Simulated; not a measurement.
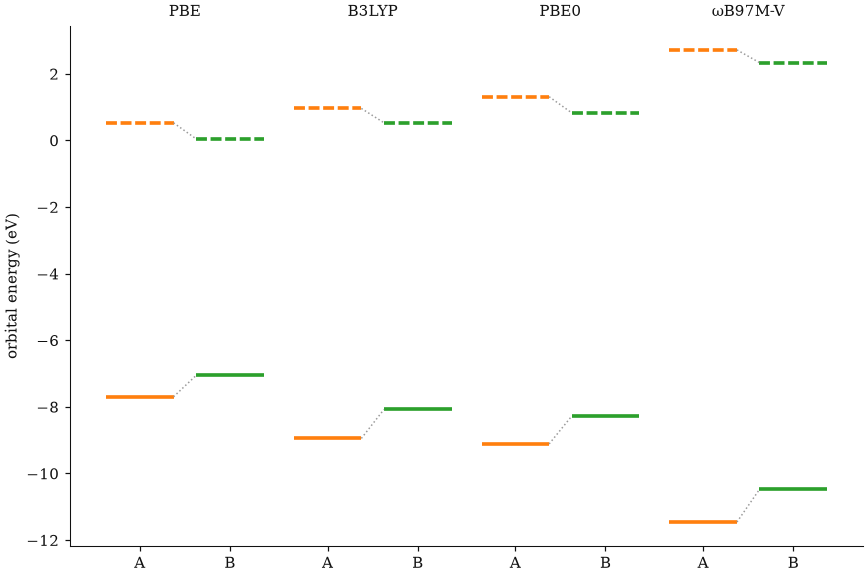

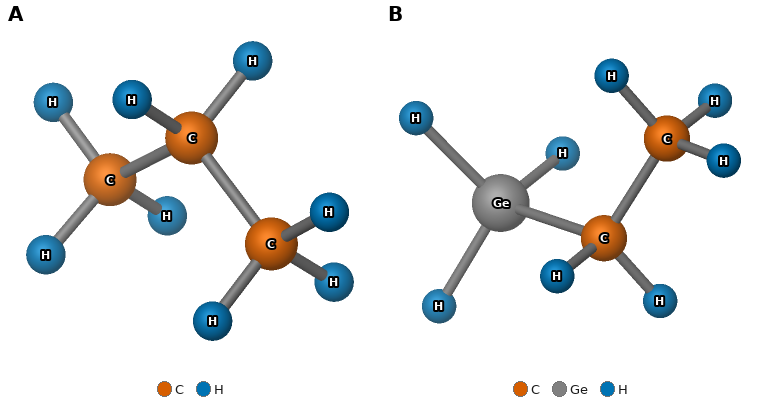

One change: A, C₃H₈ (SMILES CCC), becomes B, C₂H₈Ge (SMILES C[CH2][GeH3]). CH₃ on C is replaced by GeH₃. HOMO (solid) and LUMO (dashed) computed in def2-TZVPP at PBE0-D4/def2-TZVP geometries, both minima by their frequencies, gas phase. Empty levels above zero depend strongly on the basis.

> What does the change do to HOMO and LUMO?

PBE: the HOMO rises by 0.64 eV, the LUMO falls by 0.48 eV, and the separation goes from 8.22 to 7.10 eV. B3LYP: the HOMO rises by 0.87 eV, the LUMO falls by 0.43 eV, and the separation goes from 9.91 to 8.61 eV. PBE0: the HOMO rises by 0.83 eV, the LUMO falls by 0.48 eV, and the separation goes from 10.42 to 9.11 eV. ωB97M-V: the HOMO rises by 0.98 eV, the LUMO falls by 0.38 eV, and the separation goes from 14.17 to 12.81 eV.

> Do the functionals agree on the effect?

They agree on the direction for both levels; the HOMO shift lies between 0.64 and 0.98 eV and the LUMO shift between −0.48 and −0.38 eV, while the separations themselves differ by up to 6.0 eV between functionals.
